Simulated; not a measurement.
## Molecular dynamics of SiH₃Cl (part 1 of 2)

SiH₃Cl, computed with RKS PBE0/6-31G*.

It belongs to a series of runs on one base structure; here: dynamics from the start. Figures and captions count atoms from 1; the log counts them from 0 in places.

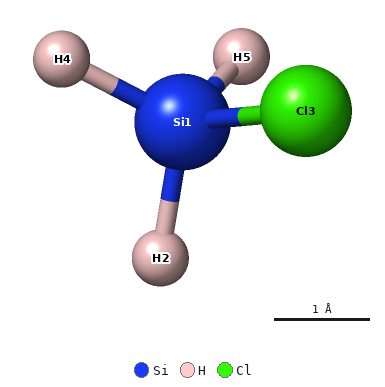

**Figure 1.** The input geometry (ball-and-stick view, seen at a tilt; atoms are numbered from 1 in the order of the input). Bond lengths as drawn: Cl–Si 2.06 Å and H–Si 1.48 Å.

## Results in brief

| quantity | value |
| --- | --- |
| outcome | finished |
| mean temperature over the second half | 326 K |
| trajectory | 150 steps, 75 fs |
| ensemble | nvt_langevin |
| temperature in the input | 300.0 K |
| time step | 0.5 fs |
| potential energy (last step) | −20441.5663 eV |
| mean-field energy (last step) | −20441.5663 eV |
| largest force (length of the vector) (last step) | 0.949 eV/Å |
| hardware | 1 thread of Intel Xeon (Granite Rapids), 32 GiB of memory available, shared host |
| wall time | 90 s |
| peak memory | 0.1 GiB |

So short a trajectory is not equilibrated. The logged temperature at the start can lie below the typed one, since it is counted over all degrees of freedom.

## The input
```yaml
crystal:
  periodic: [false, false, false]
  atoms:
    - { symbol: Si, position_ang: [0.005323, 0.0, -0.001468] }
    - { symbol: H, position_ang: [0.027248, 0.0, 1.48204] }
    - { symbol: Cl, position_ang: [1.951513, 0.0, -0.689178] }
    - { symbol: H, position_ang: [-0.675442, 1.217682, -0.506547] }
    - { symbol: H, position_ang: [-0.675442, -1.217682, -0.506547] }
basis:
  gaussian: { orbitals: "6-31G*" }
hamiltonian:
  xc: pbe0
md:
  timestep: 0.5
  n_steps: 150
  ensemble: nvt_langevin
  temperature: 300.0
  initial_velocities: maxwell_boltzmann
  seed: 664302
  friction: 0.05
```

Launched with:
```bash
dft run input.yaml --threads 1 --pin off --max-ram 2048MiB --backend cpu --events-out ev --progress --plain --runs-dir out
```

## The program's output
```
Engine: dft, x86_64-unknown-linux-gnu
Functional definition: PBE0
  parameter a = 0.25
  parameter kappa = 0.804
  parameter beta = 0.06672455060314922
  exchange = (1 - a)*pbe_x(kappa = kappa, mu = beta*pi^2/3) + a*exact_x
  correlation = pbe_c(beta = beta)
462 factors; integrals over basis functions are off by at most 8.0e-4 eV
mean field evaluation 1: about -20441.3881 eV, gradient 8.5e0 eV
mean field evaluation 2: about -20441.4908 eV, gradient 6.5e0 eV
mean field evaluation 4: about -20441.5997 eV, gradient 2.1e-1 eV
mean field evaluation 8: about -20441.6103 eV, gradient 5.2e-4 eV
mean field -20441.61029863 eV, -751.2153226534 hartree, gradient 9.8e-6 eV, S^2 0.000000; 0 other end points of the search recorded, 0 dependent functions left out
the calculation of the forces begins
reference -20441.61031982 eV, -751.2153234321 hartree; 17, 17 occupied and 27, 27 virtual orbitals, 462 factors
md step     0: t =     0.00 fs  T =   240.0 K  F+E_penalty+E_count = -20441.61029863 eV  E_kin = 0.155112 eV  (23 SCF iters)
these checks for a lower state are left out or cut short: starts, cluster_reference, orbital_swaps, neighbouring_geometries, increment
462 factors; integrals over basis functions are off by at most 8.2e-4 eV
mean field evaluation 16: about -20441.6075 eV, gradient 5.3e-4 eV
mean field -20441.60754472 eV, -751.2152214493 hartree, gradient 1.2e-5 eV, S^2 0.000000; 0 other end points of the search recorded, 0 dependent functions left out
the calculation of the forces begins
reference -20441.60756588 eV, -751.2152222267 hartree; 17, 17 occupied and 27, 27 virtual orbitals, 462 factors
md step     1: t =     0.50 fs  T =   243.8 K  F+E_penalty+E_count = -20441.60754472 eV  E_kin = 0.157593 eV  (21 SCF iters)
[... from here on the SCF iterations and repeated set-up lines of each step are left out, up to the last step ...]
md step     2: t =     1.00 fs  T =   181.6 K  F+E_penalty+E_count = -20441.60034449 eV  E_kin = 0.117338 eV  (21 SCF iters)
md step     3: t =     1.50 fs  T =   142.4 K  F+E_penalty+E_count = -20441.59155126 eV  E_kin = 0.092023 eV  (21 SCF iters)
md step     4: t =     2.00 fs  T =   150.1 K  F+E_penalty+E_count = -20441.58327241 eV  E_kin = 0.097038 eV  (21 SCF iters)
md step     5: t =     2.50 fs  T =   155.3 K  F+E_penalty+E_count = -20441.57644393 eV  E_kin = 0.100353 eV  (21 SCF iters)
md step     6: t =     3.00 fs  T =   167.7 K  F+E_penalty+E_count = -20441.57121518 eV  E_kin = 0.108355 eV  (21 SCF iters)
md step     7: t =     3.50 fs  T =   172.6 K  F+E_penalty+E_count = -20441.56822158 eV  E_kin = 0.111562 eV  (21 SCF iters)
md step     8: t =     4.00 fs  T =   181.5 K  F+E_penalty+E_count = -20441.56858586 eV  E_kin = 0.117283 eV  (21 SCF iters)
md step     9: t =     4.50 fs  T =   172.7 K  F+E_penalty+E_count = -20441.57204437 eV  E_kin = 0.111611 eV  (21 SCF iters)
md step    10: t =     5.00 fs  T =   187.5 K  F+E_penalty+E_count = -20441.57746710 eV  E_kin = 0.121196 eV  (21 SCF iters)
md step    11: t =     5.50 fs  T =   191.9 K  F+E_penalty+E_count = -20441.58298152 eV  E_kin = 0.124021 eV  (20 SCF iters)
md step    12: t =     6.00 fs  T =   174.5 K  F+E_penalty+E_count = -20441.58618753 eV  E_kin = 0.112798 eV  (20 SCF iters)
md step    13: t =     6.50 fs  T =   185.4 K  F+E_penalty+E_count = -20441.58759388 eV  E_kin = 0.119818 eV  (21 SCF iters)
md step    14: t =     7.00 fs  T =   150.5 K  F+E_penalty+E_count = -20441.58737196 eV  E_kin = 0.097243 eV  (20 SCF iters)
md step    15: t =     7.50 fs  T =   194.1 K  F+E_penalty+E_count = -20441.58450884 eV  E_kin = 0.125455 eV  (20 SCF iters)
md step    16: t =     8.00 fs  T =   195.5 K  F+E_penalty+E_count = -20441.57941736 eV  E_kin = 0.126342 eV  (19 SCF iters)
md step    17: t =     8.50 fs  T =   179.8 K  F+E_penalty+E_count = -20441.57348012 eV  E_kin = 0.116197 eV  (20 SCF iters)
md step    18: t =     9.00 fs  T =   166.7 K  F+E_penalty+E_count = -20441.56731208 eV  E_kin = 0.107709 eV  (20 SCF iters)
md step    19: t =     9.50 fs  T =   139.7 K  F+E_penalty+E_count = -20441.56180631 eV  E_kin = 0.090310 eV  (21 SCF iters)
md step    20: t =    10.00 fs  T =   135.4 K  F+E_penalty+E_count = -20441.55734099 eV  E_kin = 0.087517 eV  (21 SCF iters)
md step    21: t =    10.50 fs  T =   118.3 K  F+E_penalty+E_count = -20441.55332514 eV  E_kin = 0.076427 eV  (21 SCF iters)
md step    22: t =    11.00 fs  T =   111.1 K  F+E_penalty+E_count = -20441.54979933 eV  E_kin = 0.071779 eV  (22 SCF iters)
md step    23: t =    11.50 fs  T =   124.8 K  F+E_penalty+E_count = -20441.54824369 eV  E_kin = 0.080649 eV  (21 SCF iters)
md step    24: t =    12.00 fs  T =   146.9 K  F+E_penalty+E_count = -20441.55058806 eV  E_kin = 0.094935 eV  (21 SCF iters)
md step    25: t =    12.50 fs  T =   171.4 K  F+E_penalty+E_count = -20441.55366131 eV  E_kin = 0.110760 eV  (21 SCF iters)
md step    26: t =    13.00 fs  T =   196.8 K  F+E_penalty+E_count = -20441.55472735 eV  E_kin = 0.127187 eV  (21 SCF iters)
md step    27: t =    13.50 fs  T =   168.7 K  F+E_penalty+E_count = -20441.55636760 eV  E_kin = 0.109009 eV  (21 SCF iters)
md step    28: t =    14.00 fs  T =   185.1 K  F+E_penalty+E_count = -20441.55952129 eV  E_kin = 0.119659 eV  (21 SCF iters)
md step    29: t =    14.50 fs  T =   193.9 K  F+E_penalty+E_count = -20441.56241219 eV  E_kin = 0.125335 eV  (20 SCF iters)
md step    30: t =    15.00 fs  T =   234.2 K  F+E_penalty+E_count = -20441.56290516 eV  E_kin = 0.151339 eV  (20 SCF iters)
md step    31: t =    15.50 fs  T =   211.0 K  F+E_penalty+E_count = -20441.56174071 eV  E_kin = 0.136364 eV  (21 SCF iters)
md step    32: t =    16.00 fs  T =   153.2 K  F+E_penalty+E_count = -20441.55958521 eV  E_kin = 0.098992 eV  (21 SCF iters)
md step    33: t =    16.50 fs  T =   174.4 K  F+E_penalty+E_count = -20441.55570331 eV  E_kin = 0.112744 eV  (20 SCF iters)
md step    34: t =    17.00 fs  T =   133.6 K  F+E_penalty+E_count = -20441.55018190 eV  E_kin = 0.086354 eV  (20 SCF iters)
md step    35: t =    17.50 fs  T =   152.5 K  F+E_penalty+E_count = -20441.54446336 eV  E_kin = 0.098550 eV  (21 SCF iters)
md step    36: t =    18.00 fs  T =   152.8 K  F+E_penalty+E_count = -20441.53898271 eV  E_kin = 0.098735 eV  (21 SCF iters)
md step    37: t =    18.50 fs  T =   155.3 K  F+E_penalty+E_count = -20441.53365426 eV  E_kin = 0.100356 eV  (21 SCF iters)
md step    38: t =    19.00 fs  T =   132.6 K  F+E_penalty+E_count = -20441.52802605 eV  E_kin = 0.085697 eV  (21 SCF iters)
md step    39: t =    19.50 fs  T =   148.8 K  F+E_penalty+E_count = -20441.52162276 eV  E_kin = 0.096175 eV  (21 SCF iters)
md step    40: t =    20.00 fs  T =   180.0 K  F+E_penalty+E_count = -20441.51438897 eV  E_kin = 0.116343 eV  (21 SCF iters)
md step    41: t =    20.50 fs  T =   144.7 K  F+E_penalty+E_count = -20441.50991906 eV  E_kin = 0.093498 eV  (20 SCF iters)
md step    42: t =    21.00 fs  T =   172.2 K  F+E_penalty+E_count = -20441.51192439 eV  E_kin = 0.111315 eV  (21 SCF iters)
md step    43: t =    21.50 fs  T =   198.1 K  F+E_penalty+E_count = -20441.51646879 eV  E_kin = 0.128046 eV  (20 SCF iters)
md step    44: t =    22.00 fs  T =   182.5 K  F+E_penalty+E_count = -20441.52114265 eV  E_kin = 0.117946 eV  (22 SCF iters)
md step    45: t =    22.50 fs  T =   201.7 K  F+E_penalty+E_count = -20441.52521364 eV  E_kin = 0.130361 eV  (20 SCF iters)
md step    46: t =    23.00 fs  T =   185.3 K  F+E_penalty+E_count = -20441.52759027 eV  E_kin = 0.119771 eV  (20 SCF iters)
md step    47: t =    23.50 fs  T =   180.3 K  F+E_penalty+E_count = -20441.52768419 eV  E_kin = 0.116558 eV  (20 SCF iters)
md step    48: t =    24.00 fs  T =   185.2 K  F+E_penalty+E_count = -20441.52391518 eV  E_kin = 0.119671 eV  (20 SCF iters)
md step    49: t =    24.50 fs  T =   192.5 K  F+E_penalty+E_count = -20441.51645803 eV  E_kin = 0.124406 eV  (20 SCF iters)
md step    50: t =    25.00 fs  T =   167.2 K  F+E_penalty+E_count = -20441.50675780 eV  E_kin = 0.108082 eV  (20 SCF iters)
md step    51: t =    25.50 fs  T =   157.0 K  F+E_penalty+E_count = -20441.49643034 eV  E_kin = 0.101448 eV  (20 SCF iters)
md step    52: t =    26.00 fs  T =   120.3 K  F+E_penalty+E_count = -20441.48916921 eV  E_kin = 0.077775 eV  (20 SCF iters)
md step    53: t =    26.50 fs  T =   110.2 K  F+E_penalty+E_count = -20441.48382260 eV  E_kin = 0.071201 eV  (20 SCF iters)
md step    54: t =    27.00 fs  T =   129.0 K  F+E_penalty+E_count = -20441.48074435 eV  E_kin = 0.083367 eV  (20 SCF iters)
md step    55: t =    27.50 fs  T =   159.6 K  F+E_penalty+E_count = -20441.48145438 eV  E_kin = 0.103141 eV  (19 SCF iters)
md step    56: t =    28.00 fs  T =   177.4 K  F+E_penalty+E_count = -20441.48515249 eV  E_kin = 0.114677 eV  (21 SCF iters)
md step    57: t =    28.50 fs  T =   167.7 K  F+E_penalty+E_count = -20441.49013383 eV  E_kin = 0.108404 eV  (20 SCF iters)
md step    58: t =    29.00 fs  T =   183.5 K  F+E_penalty+E_count = -20441.49590948 eV  E_kin = 0.118587 eV  (20 SCF iters)
md step    59: t =    29.50 fs  T =   174.1 K  F+E_penalty+E_count = -20441.50292044 eV  E_kin = 0.112527 eV  (20 SCF iters)
md step    60: t =    30.00 fs  T =   192.9 K  F+E_penalty+E_count = -20441.50993474 eV  E_kin = 0.124698 eV  (20 SCF iters)
md step    61: t =    30.50 fs  T =   232.3 K  F+E_penalty+E_count = -20441.51490001 eV  E_kin = 0.150112 eV  (20 SCF iters)
md step    62: t =    31.00 fs  T =   215.5 K  F+E_penalty+E_count = -20441.51560186 eV  E_kin = 0.139305 eV  (21 SCF iters)
md step    63: t =    31.50 fs  T =   212.3 K  F+E_penalty+E_count = -20441.51623165 eV  E_kin = 0.137214 eV  (21 SCF iters)
md step    64: t =    32.00 fs  T =   247.8 K  F+E_penalty+E_count = -20441.51965219 eV  E_kin = 0.160129 eV  (21 SCF iters)
md step    65: t =    32.50 fs  T =   241.8 K  F+E_penalty+E_count = -20441.52443179 eV  E_kin = 0.156245 eV  (21 SCF iters)
md step    66: t =    33.00 fs  T =   260.1 K  F+E_penalty+E_count = -20441.52947349 eV  E_kin = 0.168076 eV  (22 SCF iters)
md step    67: t =    33.50 fs  T =   291.2 K  F+E_penalty+E_count = -20441.53091272 eV  E_kin = 0.188211 eV  (20 SCF iters)
md step    68: t =    34.00 fs  T =   268.3 K  F+E_penalty+E_count = -20441.52862416 eV  E_kin = 0.173407 eV  (21 SCF iters)
md step    69: t =    34.50 fs  T =   258.6 K  F+E_penalty+E_count = -20441.52447986 eV  E_kin = 0.167119 eV  (20 SCF iters)
md step    70: t =    35.00 fs  T =   272.2 K  F+E_penalty+E_count = -20441.51745056 eV  E_kin = 0.175919 eV  (21 SCF iters)
md step    71: t =    35.50 fs  T =   300.1 K  F+E_penalty+E_count = -20441.50829558 eV  E_kin = 0.193950 eV  (21 SCF iters)
md step    72: t =    36.00 fs  T =   279.8 K  F+E_penalty+E_count = -20441.50228803 eV  E_kin = 0.180821 eV  (21 SCF iters)
md step    73: t =    36.50 fs  T =   258.3 K  F+E_penalty+E_count = -20441.50316578 eV  E_kin = 0.166965 eV  (20 SCF iters)
md step    74: t =    37.00 fs  T =   318.2 K  F+E_penalty+E_count = -20441.51253405 eV  E_kin = 0.205682 eV  (21 SCF iters)
md step    75: t =    37.50 fs  T =   315.0 K  F+E_penalty+E_count = -20441.52579045 eV  E_kin = 0.203577 eV  (21 SCF iters)
md step    76: t =    38.00 fs  T =   365.0 K  F+E_penalty+E_count = -20441.53994576 eV  E_kin = 0.235903 eV  (21 SCF iters)
md step    77: t =    38.50 fs  T =   373.4 K  F+E_penalty+E_count = -20441.54975576 eV  E_kin = 0.241302 eV  (21 SCF iters)
md step    78: t =    39.00 fs  T =   336.8 K  F+E_penalty+E_count = -20441.55150312 eV  E_kin = 0.217694 eV  (21 SCF iters)
md step    79: t =    39.50 fs  T =   375.7 K  F+E_penalty+E_count = -20441.54665718 eV  E_kin = 0.242842 eV  (21 SCF iters)
md step    80: t =    40.00 fs  T =   345.3 K  F+E_penalty+E_count = -20441.53561986 eV  E_kin = 0.223176 eV  (21 SCF iters)
md step    81: t =    40.50 fs  T =   275.1 K  F+E_penalty+E_count = -20441.51921335 eV  E_kin = 0.177772 eV  (21 SCF iters)
md step    82: t =    41.00 fs  T =   205.3 K  F+E_penalty+E_count = -20441.49919483 eV  E_kin = 0.132691 eV  (21 SCF iters)
md step    83: t =    41.50 fs  T =   207.2 K  F+E_penalty+E_count = -20441.47707418 eV  E_kin = 0.133930 eV  (21 SCF iters)
md step    84: t =    42.00 fs  T =   159.7 K  F+E_penalty+E_count = -20441.45651328 eV  E_kin = 0.103212 eV  (21 SCF iters)
md step    85: t =    42.50 fs  T =   138.9 K  F+E_penalty+E_count = -20441.44347862 eV  E_kin = 0.089743 eV  (20 SCF iters)
md step    86: t =    43.00 fs  T =   155.2 K  F+E_penalty+E_count = -20441.43579407 eV  E_kin = 0.100276 eV  (21 SCF iters)
md step    87: t =    43.50 fs  T =   158.6 K  F+E_penalty+E_count = -20441.43495636 eV  E_kin = 0.102511 eV  (21 SCF iters)
md step    88: t =    44.00 fs  T =   163.4 K  F+E_penalty+E_count = -20441.44118764 eV  E_kin = 0.105608 eV  (22 SCF iters)
md step    89: t =    44.50 fs  T =   157.2 K  F+E_penalty+E_count = -20441.45052020 eV  E_kin = 0.101589 eV  (20 SCF iters)
md step    90: t =    45.00 fs  T =   176.6 K  F+E_penalty+E_count = -20441.46181555 eV  E_kin = 0.114137 eV  (20 SCF iters)
md step    91: t =    45.50 fs  T =   213.8 K  F+E_penalty+E_count = -20441.47524453 eV  E_kin = 0.138179 eV  (21 SCF iters)
md step    92: t =    46.00 fs  T =   274.6 K  F+E_penalty+E_count = -20441.48976398 eV  E_kin = 0.177459 eV  (21 SCF iters)
md step    93: t =    46.50 fs  T =   289.1 K  F+E_penalty+E_count = -20441.50016533 eV  E_kin = 0.186834 eV  (20 SCF iters)
md step    94: t =    47.00 fs  T =   346.6 K  F+E_penalty+E_count = -20441.50278250 eV  E_kin = 0.224017 eV  (23 SCF iters)
md step    95: t =    47.50 fs  T =   361.8 K  F+E_penalty+E_count = -20441.49376160 eV  E_kin = 0.233827 eV  (23 SCF iters)
md step    96: t =    48.00 fs  T =   395.2 K  F+E_penalty+E_count = -20441.47229458 eV  E_kin = 0.255419 eV  (23 SCF iters)
md step    97: t =    48.50 fs  T =   425.8 K  F+E_penalty+E_count = -20441.44103999 eV  E_kin = 0.275198 eV  (23 SCF iters)
md step    98: t =    49.00 fs  T =   372.3 K  F+E_penalty+E_count = -20441.40756717 eV  E_kin = 0.240602 eV  (21 SCF iters)
md step    99: t =    49.50 fs  T =   372.1 K  F+E_penalty+E_count = -20441.37642249 eV  E_kin = 0.240507 eV  (21 SCF iters)
md step   100: t =    50.00 fs  T =   330.7 K  F+E_penalty+E_count = -20441.35320821 eV  E_kin = 0.213725 eV  (21 SCF iters)
md step   101: t =    50.50 fs  T =   303.0 K  F+E_penalty+E_count = -20441.34485872 eV  E_kin = 0.195854 eV  (20 SCF iters)
md step   102: t =    51.00 fs  T =   304.7 K  F+E_penalty+E_count = -20441.35019102 eV  E_kin = 0.196943 eV  (19 SCF iters)
md step   103: t =    51.50 fs  T =   277.2 K  F+E_penalty+E_count = -20441.36556770 eV  E_kin = 0.179152 eV  (20 SCF iters)
md step   104: t =    52.00 fs  T =   303.0 K  F+E_penalty+E_count = -20441.38773883 eV  E_kin = 0.195815 eV  (21 SCF iters)
md step   105: t =    52.50 fs  T =   365.8 K  F+E_penalty+E_count = -20441.41506066 eV  E_kin = 0.236417 eV  (21 SCF iters)
md step   106: t =    53.00 fs  T =   421.1 K  F+E_penalty+E_count = -20441.44210903 eV  E_kin = 0.272183 eV  (21 SCF iters)
md step   107: t =    53.50 fs  T =   464.5 K  F+E_penalty+E_count = -20441.46276608 eV  E_kin = 0.300222 eV  (21 SCF iters)
md step   108: t =    54.00 fs  T =   476.9 K  F+E_penalty+E_count = -20441.47472575 eV  E_kin = 0.308247 eV  (21 SCF iters)
md step   109: t =    54.50 fs  T =   428.3 K  F+E_penalty+E_count = -20441.47852222 eV  E_kin = 0.276837 eV  (22 SCF iters)
md step   110: t =    55.00 fs  T =   437.4 K  F+E_penalty+E_count = -20441.47311756 eV  E_kin = 0.282671 eV  (21 SCF iters)
md step   111: t =    55.50 fs  T =   452.5 K  F+E_penalty+E_count = -20441.45710788 eV  E_kin = 0.292468 eV  (21 SCF iters)
md step   112: t =    56.00 fs  T =   354.4 K  F+E_penalty+E_count = -20441.43537104 eV  E_kin = 0.229019 eV  (21 SCF iters)
md step   113: t =    56.50 fs  T =   350.9 K  F+E_penalty+E_count = -20441.41315423 eV  E_kin = 0.226798 eV  (21 SCF iters)
md step   114: t =    57.00 fs  T =   321.8 K  F+E_penalty+E_count = -20441.39285827 eV  E_kin = 0.207976 eV  (21 SCF iters)
md step   115: t =    57.50 fs  T =   306.6 K  F+E_penalty+E_count = -20441.38044821 eV  E_kin = 0.198131 eV  (20 SCF iters)
md step   116: t =    58.00 fs  T =   301.2 K  F+E_penalty+E_count = -20441.37809923 eV  E_kin = 0.194637 eV  (20 SCF iters)
md step   117: t =    58.50 fs  T =   269.8 K  F+E_penalty+E_count = -20441.38167358 eV  E_kin = 0.174344 eV  (19 SCF iters)
md step   118: t =    59.00 fs  T =   258.6 K  F+E_penalty+E_count = -20441.38910854 eV  E_kin = 0.167121 eV  (19 SCF iters)
md step   119: t =    59.50 fs  T =   307.8 K  F+E_penalty+E_count = -20441.40186959 eV  E_kin = 0.198950 eV  (20 SCF iters)
md step   120: t =    60.00 fs  T =   327.6 K  F+E_penalty+E_count = -20441.41823874 eV  E_kin = 0.211742 eV  (21 SCF iters)
```
